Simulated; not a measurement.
# Where P sits on Co(0001)

P atoms on one face of a Co(0001) slab of four planes, one for every four atoms of the outermost plane. The atoms were relaxed with PBE. Deeper planes are drawn paler.

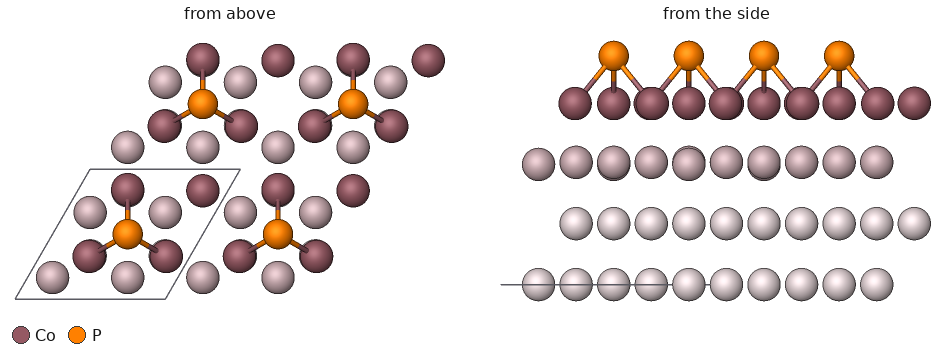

Each P sits in a hollow between three atoms, 1.59 Å above the outermost plane of Co, with P–Co distances of 2.18 Å. No atom of the second plane lies below it, which makes it the fcc hollow. Whether another site would be lower in energy isn't told by this run.

Run time: 7.1 min on 4 threads of Arm Neoverse V1, shared host (relaxation of atoms and DOS, PBE, spin-polarised, Co16P, 17 atoms, k-mesh 6×6×1, cutoff 420 eV).
